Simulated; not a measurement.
# Calculations on SnPH₆OCl

Part 1: Relaxation

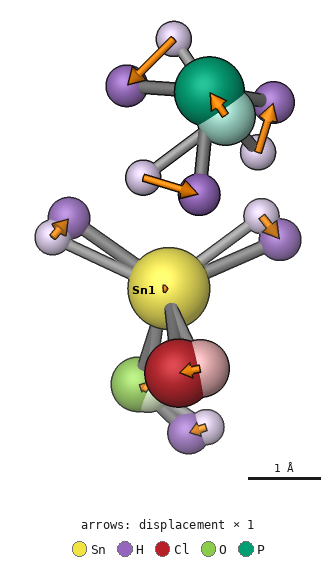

This is a relaxation of SnPH6OCl. The starting structure is drawn faded, the final one solid; orange arrows show the displacements, at their true length. The two geometries are superimposed by the best rigid fit.

Style: ball-and-stick. Shown from a free direction.

The run was meant to prepare an end point of a later path (reaction) calculation, from a guessed geometry; whether the relaxed structure still is that end point isn't judged here.

Theory: RKS LDA/def2-SVP.

Input file:
```yaml
crystal:
  periodic: [false, false, false]
  atoms:
    - { symbol: Sn, position_ang: [0.036749, -0.215262, 0.046526] }
    - { symbol: H, position_ang: [-0.017674, -0.056016, 1.7718] }
    - { symbol: H, position_ang: [1.557055, -0.202234, -0.727789] }
    - { symbol: Cl, position_ang: [-1.291093, 1.560851, -0.735055] }
    - { symbol: O, position_ang: [-0.820377, -1.87808, -0.589719] }
    - { symbol: H, position_ang: [-1.737391, -1.938248, -0.261341] }
    - { symbol: P, position_ang: [1.182652, 2.95855, 1.474229] }
    - { symbol: H, position_ang: [2.512289, 2.452592, 1.725648] }
    - { symbol: H, position_ang: [1.233409, 2.602051, 0.079892] }
    - { symbol: H, position_ang: [0.589181, 1.708398, 1.839908] }
basis:
  gaussian: { orbitals: def2-SVP }
hamiltonian:
  xc: lda
relax:
  f_tol: 0.03
  max_steps: 50
```

Run as
```bash
dft run input.yaml --threads 2 --pin off --max-ram 3072MiB --backend cpu --events-out ev --progress --plain --runs-dir out
```

### Which element moves most?

Hydrogen: up to 0.95 Å, against 0.40 Å for phosphorus.

### What happened in the run?

The energy falls by 2.85 kcal/mol in 13 accepted moves (14 points after the start). The largest force component goes from 0.4 to 0.018 eV/Å. The line search rejected the trial step at point 2 of the run, counted from 0. H8 moves most after the best rigid fit: 0.95 Å. Largest moves by element: H 0.95 Å, P 0.40 Å, Cl 0.31 Å, O 0.15 Å, Sn 0.08 Å. Among the contacts that change: Sn1–H2 1.733 → 1.716 Å, P7–H10 1.431 → 1.445 Å, P7–H9 1.440 → 1.449 Å, Sn1–Cl4 2.351 → 2.358 Å. Among the angles between lasting bonds that change: H2–Sn1–H3 118.6° → 120.8°.

Part 2: Relaxation

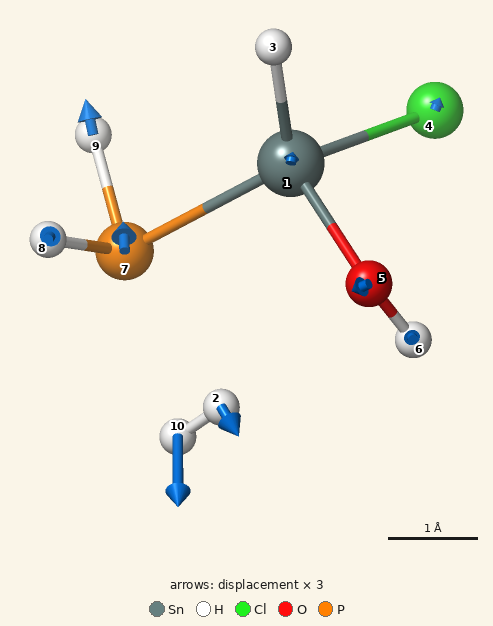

A relaxation of SnPH6OCl. The starting structure is drawn; blue arrows show the displacements, 3 times their true length. The two geometries are superimposed by the best rigid fit.

A ball-and-stick model, seen at a tilt.

The run was meant to prepare an end point of a later path (reaction) calculation, from a guessed geometry; whether the relaxed structure still is that end point isn't judged here.

The calculation used RKS LDA/def2-SVP.

Input
```yaml
crystal:
  periodic: [false, false, false]
  atoms:
    - { symbol: Sn, position_ang: [0.356976, 0.56012, -0.560181] }
    - { symbol: H, position_ang: [0.051647, -0.199414, 2.26633] }
    - { symbol: H, position_ang: [1.594366, -0.047145, -1.585905] }
    - { symbol: Cl, position_ang: [-1.380392, 1.368257, -1.92581] }
    - { symbol: O, position_ang: [-0.38029, -1.091217, 0.256598] }
    - { symbol: H, position_ang: [-1.303342, -0.947632, 0.554081] }
    - { symbol: P, position_ang: [0.777339, 2.2715, 1.167942] }
    - { symbol: H, position_ang: [2.047265, 1.652735, 1.508049] }
    - { symbol: H, position_ang: [1.399239, 3.105226, 0.162648] }
    - { symbol: H, position_ang: [0.081993, 0.32017, 2.780347] }
basis:
  gaussian: { orbitals: def2-SVP }
hamiltonian:
  xc: lda
relax:
  f_tol: 0.03
  max_steps: 50
```

Launched with:
```bash
dft run input.yaml --threads 2 --pin off --max-ram 3072MiB --backend cpu --events-out ev --progress --plain --runs-dir out
```

Atoms of which element are displaced furthest, and by how much?

Hydrogen: up to 0.36 Å, against 0.15 Å for phosphorus.

What did the optimiser do to the structure, and how much energy did it gain?

The atom that moves furthest after the best rigid fit is H10 (0.36 Å). By element the largest moves are H 0.36 Å, P 0.15 Å, O 0.09 Å, Cl 0.05 Å, Sn 0.05 Å. Near-neighbour distances that change, for instance: H2–H10 0.732 → 0.791 Å, Sn1–P7 2.468 → 2.496 Å, P7–H8 1.453 → 1.446 Å. After 6 accepted moves (8 points after the start) the energy has fallen by 9.54 kJ/mol. Largest force component: 1.6 eV/Å at the start, 0.028 eV/Å at the end. The line search rejected the trial steps at points 4, 6 of the run, counted from 0. The run took 13 s on 2 threads of Arm Neoverse V2 (shared host), peak memory 0.15 GiB.

Limits of the set-up: the start holds two separate molecules, 2.2 Å apart at their closest, whose relative position is a soft coordinate and is computed without a dispersion correction.

Part 3: Path

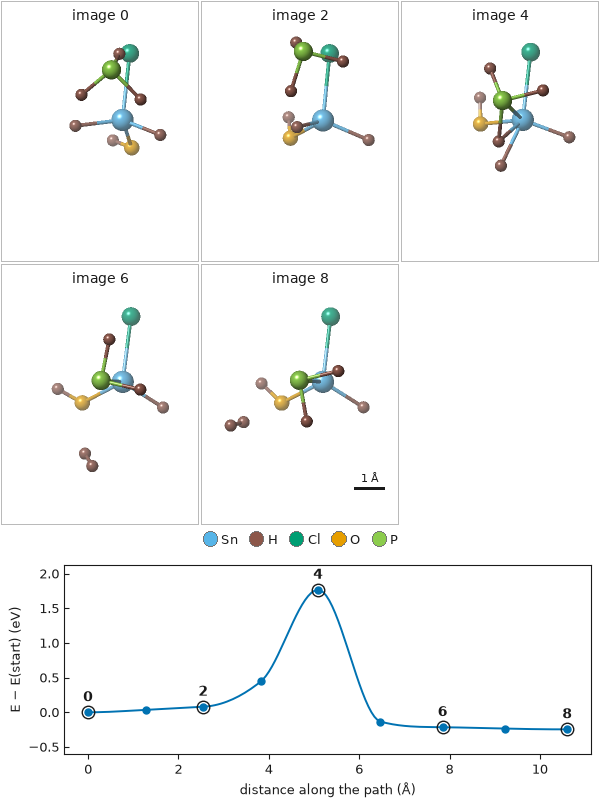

A nudged-elastic-band calculation for SnPH₆OCl, made up at the start of SnH3OCl and PH₃. Images are numbered from 0 (start) to 8 (end). Style: ball-and-stick. Shown from a free direction.

The calculation used an electronic-structure code, RKS LDA/def2-SVP. Settings: 7 movable images; climbing image; force threshold 0.03 eV/Å; iteration limit 60; starting path through a guess of the saddle point.

What happens along the path, and what is the barrier?

Answer. Forward barrier 1.77 eV, backward barrier 2.01 eV, with image 4 at the top; the reaction energy is −0.25 eV. Breaking: H–P (1.44 → 3.12 Å), H–Sn (1.72 → 3.10 Å). Forming: H–H (2.62 → 0.79 Å), P–Sn (3.86 → 2.50 Å). The band converged in 37 iterations, with a climbing image at the top. At the top, the vibrational analysis gives one imaginary mode (1356i cm⁻¹), as a transition state must have.

Limits of the set-up: the start holds two separate molecules, 2.6 Å apart at their closest, whose relative position is a soft coordinate and is computed without a dispersion correction.
